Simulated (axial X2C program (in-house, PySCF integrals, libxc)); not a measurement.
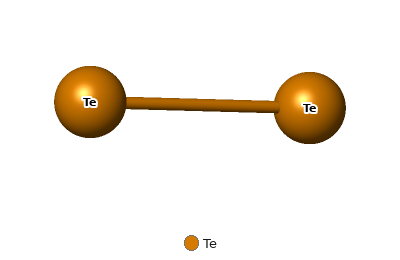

The molecule at the reference distance of 2.561 Å.

## Run report: Te₂, relativistic diatomic calculation

Te₂. The reference is closed-shell Te₂; the roots are vertical excitation energies. The distance is the PBE0 minimum at charge 0. Computed at this level: EOM-EE-CCSD, two-component X2C with atomic mean-field Coulomb and Gaunt terms, Te dyall-acv3z (cores contracted) (axial X2C program (in-house, PySCF integrals, libxc)).

### Input file
```
{"zs": [52, 52], "q": 0, "bas": ["dyall-acv3z", "dyall-acv3z"], "r0": 2.56, "eom": "ee", "thr": -1.0, "nmax": 88}
```

The line is the task of a batch: nuclear charges, charge, bases, a first guess of the distance and further settings. This report covers the levels named above. The log is that of the reference distance 2.561 Å.

Launched within a batch (the task file carries these settings):
```bash
python <driver script> task.json out
```

### Output
```
two-component X2C + atomic mean field  HF
basis functions 280  fitting functions 1398  grid points 5804
iter        total energy     max residual
   1     -13576.165352958     4.88e-01
   2     -13576.204997911     5.65e-03
   3     -13576.205827556     2.02e-03
   4     -13576.205943903     1.16e-03
   5     -13576.205968001     2.18e-04
   6     -13576.205970987     1.32e-04
   7     -13576.205971420     2.48e-05
   8     -13576.205971467     8.60e-06
   9     -13576.205971472     2.94e-06
  10     -13576.205971473     5.82e-07
converged
one-electron -19740.00497149  Coulomb 5962.59713687  exact exchange -349.43418748  xc functional 0.00000000  nuclear repulsion 558.72517701  atomic mean-field constant -8.08912638
correlated 12  virtual 360  natural virtual 88  E(MP2) -0.262023127  MP2 remainder -0.035151865
iter   CCSD correlation   residual
   1     -0.238962624   1.50e-01
   2     -0.247656739   6.55e-02
   3     -0.249766588   3.10e-02
   4     -0.249945904   1.54e-02
   5     -0.250000605   7.15e-03
   6     -0.249995773   3.09e-03
   7     -0.250009411   1.03e-03
   8     -0.250009763   2.92e-04
   9     -0.250007975   1.04e-04
  10     -0.250008525   3.77e-05
  11     -0.250008380   1.12e-05
  12     -0.250008530   3.46e-06
  13     -0.250008524   1.13e-06
(T) -0.014355641421019432  T1 0.0180  D1 0.0294  max T2 0.153
EOM-EE-CCSD roots
2*Omega      energy/Eh   energy/eV  one-particle weight
    0       0.05685942      1.5472      0.952
    0       0.11152349      3.0347      0.927
    0       0.11203176      3.0485      0.931
    0       0.12826127      3.4902      0.889
    0       0.18324663      4.9864      0.008
    2       0.00702177      0.1911      0.938
    2       0.09351682      2.5447      0.892
    2       0.11988297      3.2622      0.923
    2       0.12983041      3.5329      0.929
    4       0.02255246      0.6137      0.926
    4       0.09805693      2.6683      0.824
    4       0.11890856      3.2357      0.944
    6       0.05642928      1.5355      0.959
```

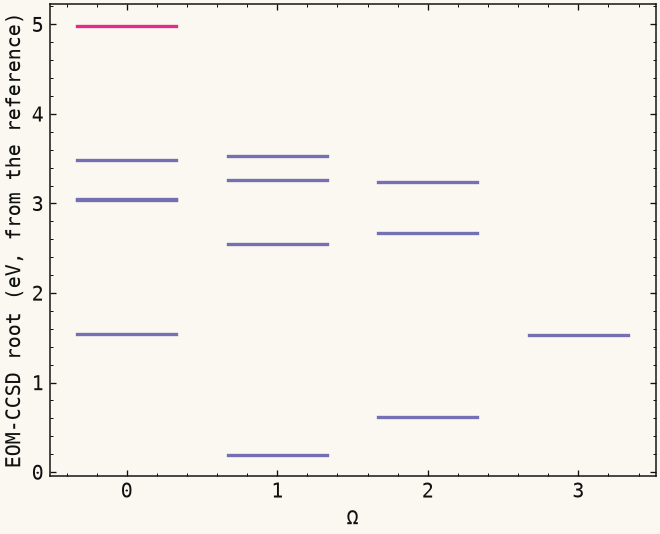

EOM-CCSD roots by Ω at 2.56 Å; roots whose one-particle weight is under 0.8 have the second colour. The lowest has Ω = 1 and lies at 0.191 eV, with one-particle weight 0.94. 1 of the 13 roots are less well described at this level.

### Results in brief

| quantity | value |
| --- | --- |
| outcome | converged |
| HF energy of the reference Te₂ | −13576.20597 hartree |
| MP2 energy of the reference Te₂ | −13576.46799 hartree |
| CCSD energy of the reference Te₂ (with the MP2 share of the virtual spinors left out of the coupled-cluster step) | −13576.49113 hartree |
| CCSD(T) energy of the reference Te₂ | −13576.50549 hartree |
| T1 diagnostic (spinor form; for a closed shell √2 times the usual value) | 0.018 |
| hardware | 1 thread of Arm Neoverse V1, 112 GiB of memory available, shared host |
| wall time | 41 s |
| peak memory | 0.81 GiB |
